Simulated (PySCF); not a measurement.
# One shape, several levels: C2H3BCl3N (B(CNMe)Cl3)

Wanted: a comparison of 6 runs (HF/STO-3G, HF/3-21G, HF/def2-SVP, PBE0/def2-SVP, B3LYP/def2-SVPD, MP2/def2-SVP) of C2H3BCl3N (B(CNMe)Cl3). Input form: a Python script.

The results are computed with PySCF 2.14.0.

### 1 The structure to begin with

The species is C2H3BCl3N (10 atoms), meant as a singlet with charge 0. As SMILES, `C[N+]#[C-]->B(Cl)(Cl)Cl`. Geometry: relaxed at GFN2-xTB.

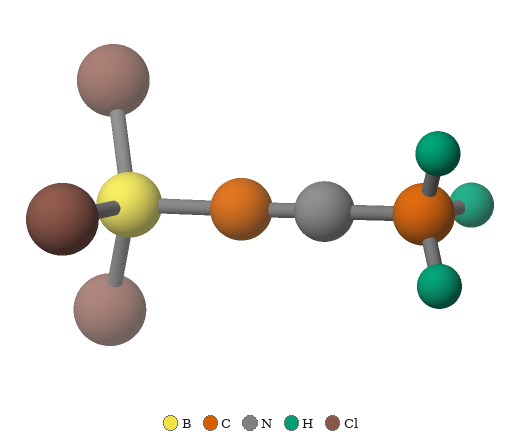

Viewed from a chosen angle; boron yellow, carbon orange, nitrogen grey, hydrogen teal, chlorine brown.

### 2 Energy and gradient at HF/STO-3G (run 1)

The input, calc.py:

```python
from pyscf import gto

molecule = gto.M(
    atom=[
    ('B', (-0.010310, 0.010400, -2.026230)),
    ('C', (-0.024870, 0.017090, -0.477070)),
    ('N', (-0.012870, 0.006160, 0.676440)),
    ('C', (0.004080, -0.007810, 2.058310)),
    ('H', (-1.021920, -0.022000, 2.429480)),
    ('H', (0.514850, 0.886060, 2.419860)),
    ('H', (0.532710, -0.898610, 2.401520)),
    ('Cl', (1.785780, 0.004160, -2.447390)),
    ('Cl', (-0.884860, 1.544010, -2.538490)),
    ('Cl', (-0.882600, -1.539460, -2.496420)),
],
    basis='sto-3g',
    max_memory=1860,
    verbose=4,
)

mf = molecule.RHF()
mf.conv_tol = 1e-10
mf.kernel()
if not mf.converged:
    mf = mf.newton().run(mf.mo_coeff, mf.mo_occ)

e_tot = mf.e_tot
print('E = %.10f Eh' % e_tot)
grad = mf.nuc_grad_method().kernel()
dip = mf.dip_moment()
pop, q = mf.mulliken_pop()
```

The run is started by

```bash
$ OMP_NUM_THREADS=1 python calc.py
```

The log of the run:

```text
PySCF version 2.14.0

[... 64 lines left out ...]
converged SCF energy = -1518.50021496038
[... 12 lines left out ...]
Dipole moment(X, Y, Z, Debye): -0.08636,  0.01736, 10.06526
[... 22 lines left out ...]
pop of  5 H 1s            0.86142
pop of  6 H 1s            0.86114
pop of  7 Cl 1s           1.99997
pop of  7 Cl 2s           1.99888
pop of  7 Cl 3s           1.96643
pop of  7 Cl 2px          1.99047
pop of  7 Cl 2py          1.99946
pop of  7 Cl 2pz          1.99898
pop of  7 Cl 3px          1.42265
pop of  7 Cl 3py          1.96905
pop of  7 Cl 3pz          1.93849
pop of  8 Cl 1s           1.99997
pop of  8 Cl 2s           1.99887
pop of  8 Cl 3s           1.96589
pop of  8 Cl 2px          1.99729
pop of  8 Cl 2py          1.99281
pop of  8 Cl 2pz          1.99874
pop of  8 Cl 3px          1.83726
pop of  8 Cl 3py          1.56569
pop of  8 Cl 3pz          1.92427
pop of  9 Cl 1s           1.99997
pop of  9 Cl 2s           1.99887
pop of  9 Cl 3s           1.96606
pop of  9 Cl 2px          1.99731
pop of  9 Cl 2py          1.99269
pop of  9 Cl 2pz          1.99885
pop of  9 Cl 3px          1.83851
pop of  9 Cl 3py          1.55857
pop of  9 Cl 3pz          1.93095
 ** Mulliken atomic charges  **
charge of    0B =      0.38020
charge of    1C =      0.29737
charge of    2N =     -0.17852
charge of    3C =     -0.06782
charge of    4H =      0.13829
charge of    5H =      0.13858
charge of    6H =      0.13886
charge of    7Cl =     -0.28439
charge of    8Cl =     -0.28078
charge of    9Cl =     -0.28179
```

Run time: 2.9 s. Hardware: 1 thread of Intel Xeon 6975P-C (Granite Rapids), shared host; peak memory 0.12 GiB.

### 3 Energy and gradient at HF/3-21G (run 2)

The input, calc.py:

```python
import pyscf.grad
from pyscf import gto, scf

mol = gto.M(
    atom=[
    ('B', (-0.010310, 0.010400, -2.026230)),
    ('C', (-0.024870, 0.017090, -0.477070)),
    ('N', (-0.012870, 0.006160, 0.676440)),
    ('C', (0.004080, -0.007810, 2.058310)),
    ('H', (-1.021920, -0.022000, 2.429480)),
    ('H', (0.514850, 0.886060, 2.419860)),
    ('H', (0.532710, -0.898610, 2.401520)),
    ('Cl', (1.785780, 0.004160, -2.447390)),
    ('Cl', (-0.884860, 1.544010, -2.538490)),
    ('Cl', (-0.882600, -1.539460, -2.496420)),
],
    max_memory=1860,
    basis='3-21g',
    spin=0,
    verbose=4,
    charge=0,
)

hf = scf.RHF(mol)
hf.conv_tol = 1e-10
hf.kernel()
if not hf.converged:
    hf = hf.newton().run(hf.mo_coeff, hf.mo_occ)

energy = hf.e_tot
print('E = %.10f Eh' % energy)
grad = hf.Gradients().kernel()
hf.analyze()
```

The run is started by

```bash
$ OMP_NUM_THREADS=1 python calc.py
```

The log of the run:

```text
PySCF version 2.14.0

[... 88 lines left out ...]
MO #1   energy= -104.080257243424  occ= 2
[... 7 lines left out ...]
MO #9   energy= -10.4752276870113  occ= 2
[... 7 lines left out ...]
MO #17  energy= -7.93515840351237  occ= 2
[... 7 lines left out ...]
MO #25  energy= -0.859915953753754 occ= 2
[... 7 lines left out ...]
MO #33  energy= -0.535488015514918 occ= 2
[... 7 lines left out ...]
MO #41  energy= 0.082703220691871  occ= 0
[... 7 lines left out ...]
MO #49  energy= 0.369915456611405  occ= 0
[... 7 lines left out ...]
MO #57  energy= 0.809677021825431  occ= 0
[... 7 lines left out ...]
MO #65  energy= 0.935263870397384  occ= 0
[... 7 lines left out ...]
MO #73  energy= 1.22126404589257   occ= 0
[... 7 lines left out ...]
MO #81  energy= 2.98637038043094   occ= 0
[... 55 lines left out ...]
pop of  7 Cl 4py          0.00257
pop of  7 Cl 4pz          0.00222
pop of  8 Cl 1s           1.99999
pop of  8 Cl 2s           1.99973
pop of  8 Cl 3s           1.84464
pop of  8 Cl 4s           0.00601
pop of  8 Cl 2px          1.99993
pop of  8 Cl 2py          1.99989
pop of  8 Cl 2pz          1.99993
pop of  8 Cl 3px          1.83539
pop of  8 Cl 3py          1.60257
pop of  8 Cl 3pz          1.90711
pop of  8 Cl 4px          0.00273
pop of  8 Cl 4py          0.00304
pop of  8 Cl 4pz          0.00221
pop of  9 Cl 1s           1.99999
pop of  9 Cl 2s           1.99973
pop of  9 Cl 3s           1.84532
pop of  9 Cl 4s           0.00602
pop of  9 Cl 2px          1.99993
pop of  9 Cl 2py          1.99989
pop of  9 Cl 2pz          1.99993
pop of  9 Cl 3px          1.83642
pop of  9 Cl 3py          1.59624
pop of  9 Cl 3pz          1.91317
pop of  9 Cl 4px          0.00273
pop of  9 Cl 4py          0.00303
pop of  9 Cl 4pz          0.00222
 ** Mulliken atomic charges  **
charge of    0B =      0.02285
charge of    1C =      0.30526
charge of    2N =     -0.01164
charge of    3C =     -0.13253
charge of    4H =      0.14399
charge of    5H =      0.14426
charge of    6H =      0.14452
charge of    7Cl =     -0.20889
charge of    8Cl =     -0.20320
charge of    9Cl =     -0.20463
Dipole moment(X, Y, Z, Debye): -0.09294,  0.01955, 10.10180
```

It took 3.9 s on 1 thread of Intel Xeon 6975P-C (Granite Rapids), shared host; peak memory 0.16 GiB.

Runs 3 to 5 aren't shown in full; the table further down has their settings and results.

### 4 Energy and gradient at MP2/def2-SVP (run 6)

The input, run.py:

```python
# B(CNMe)Cl3
from pyscf import gto, scf, mp

mol = gto.M(
    atom='''
B     -0.019483     0.019653    -3.829020
C     -0.046997     0.032295    -0.901532
N     -0.024321     0.011641     1.278286
C      0.007710    -0.014759     3.889642
H     -1.931149    -0.041574     4.591052
H      0.972925     1.674411     4.572873
H      1.006676    -1.698127     4.538215
Cl     3.374635     0.007861    -4.624897
Cl    -1.672143     2.917756    -4.797051
Cl    -1.667872    -2.909158    -4.717550
''',
    max_memory=1860,
    verbose=4,
    basis='def2-svp',
    charge=0,
    unit='bohr',
    spin=0,
)

calc0 = scf.RHF(mol)
calc0.conv_tol = 1e-10
calc0.kernel()
if not calc0.converged:
    calc0 = calc0.newton().run(calc0.mo_coeff, calc0.mo_occ)

pt = mp.MP2(calc0, frozen=19).run()
e_final = pt.e_tot
print(f'total energy: {e_final:.8f} hartree')
grad = pt.nuc_grad_method().kernel()
dip = calc0.dip_moment()
pop, q = calc0.mulliken_pop()
```

The run is started by

```bash
$ OMP_NUM_THREADS=1 python run.py
```

The log of the run:

```text
PySCF version 2.14.0

[... 66 lines left out ...]
converged SCF energy = -1534.66308326846
[... 8 lines left out ...]
total energy: -1535.57331916 hartree
[... 8 lines left out ...]
Dipole moment(X, Y, Z, Debye): -0.07434,  0.01120,  8.97626
[... 97 lines left out ...]
pop of  8 Cl 3px          0.71895
pop of  8 Cl 3py          0.64995
pop of  8 Cl 3pz          0.72959
pop of  8 Cl 4px          1.11615
pop of  8 Cl 4py          0.98547
pop of  8 Cl 4pz          1.17505
pop of  8 Cl 3dxy         0.00812
pop of  8 Cl 3dyz         0.00399
pop of  8 Cl 3dz^2        0.00323
pop of  8 Cl 3dxz         0.00156
pop of  8 Cl 3dx2-y2      0.00464
pop of  9 Cl 1s           1.99944
pop of  9 Cl 2s           1.99135
pop of  9 Cl 3s           1.19345
pop of  9 Cl 4s           0.75489
pop of  9 Cl 2px          1.98110
pop of  9 Cl 2py          1.97923
pop of  9 Cl 2pz          1.98156
pop of  9 Cl 3px          0.71915
pop of  9 Cl 3py          0.64791
pop of  9 Cl 3pz          0.73124
pop of  9 Cl 4px          1.11706
pop of  9 Cl 4py          0.98240
pop of  9 Cl 4pz          1.17898
pop of  9 Cl 3dxy         0.00821
pop of  9 Cl 3dyz         0.00374
pop of  9 Cl 3dz^2        0.00336
pop of  9 Cl 3dxz         0.00142
pop of  9 Cl 3dx2-y2      0.00480
 ** Mulliken atomic charges  **
charge of    0B =      0.37918
charge of    1C =      0.25088
charge of    2N =     -0.23901
charge of    3C =      0.15860
charge of    4H =      0.09673
charge of    5H =      0.09709
charge of    6H =      0.09749
charge of    7Cl =     -0.28473
charge of    8Cl =     -0.27693
charge of    9Cl =     -0.27930
```

It took 31 s on 1 thread of Intel Xeon 6975P-C (Granite Rapids), shared host; peak memory 1.4 GiB.

### 5 All runs side by side

| run | level | integration grid | frozen core orbitals | energy (Eh) | dipole moment (D) of the reference | HOMO energy (eV) | LUMO energy (eV) | wall time |
| --- | --- | --- | --- | --- | --- | --- | --- | --- |
| 1 | HF/STO-3G | – | – | -1518.500215 | 10.07 | -9.64 | 4.83 | 2.9 s |
| 2 | HF/3-21G | – | – | -1527.728119 | 10.10 | -11.36 | 2.23 | 3.9 s |
| 3 | HF/def2-SVP | – | – | -1534.663083 | 8.98 | -10.95 | 2.64 | 11 s |
| 4 | PBE0/def2-SVP | 5 | – | -1537.127640 | 8.64 | -7.60 | -1.39 | 41 s |
| 5 | B3LYP/def2-SVPD | 5 | – | -1537.838906 | 8.58 | -7.69 | -1.89 | 88 s |
| 6 | MP2/def2-SVP | – | 19 | -1535.573319 | 8.98 | -10.95 | 2.64 | 31 s |

### 6 Outcome

| quantity | value |
| --- | --- |
| run 6: total energy | -1535.57332 Eh |
| run 6: dipole moment (Hartree–Fock density) | 8.98 D |
| run 6: HOMO energy (Hartree–Fock orbitals) | -10.95 eV |
| run 6: LUMO energy (Hartree–Fock orbitals) | 2.64 eV |
| run 6: HOMO–LUMO gap (Hartree–Fock orbitals) | 13.58 eV |
| run 6: correlation energy (19 core orbitals frozen) | -910.2 mEh |
| run 6: largest force on an atom | 1.442 eV/Å |

What this shows: Over runs 1, 2, 3, 4, 5 the dipole moment (its size) runs from 8.58 D (B3LYP/def2-SVPD) to 10.10 D (HF/3-21G). The two ends differ in method and basis. Over runs 1, 2, 3, 4, 5 the HOMO–LUMO gap runs from 5.80 eV (B3LYP/def2-SVPD) to 14.47 eV (HF/STO-3G). Totals of different functionals can't be ranked against each other. In run 1 the basis is minimal, so the values are rough. All runs together took 3 min, the longest 88 s.
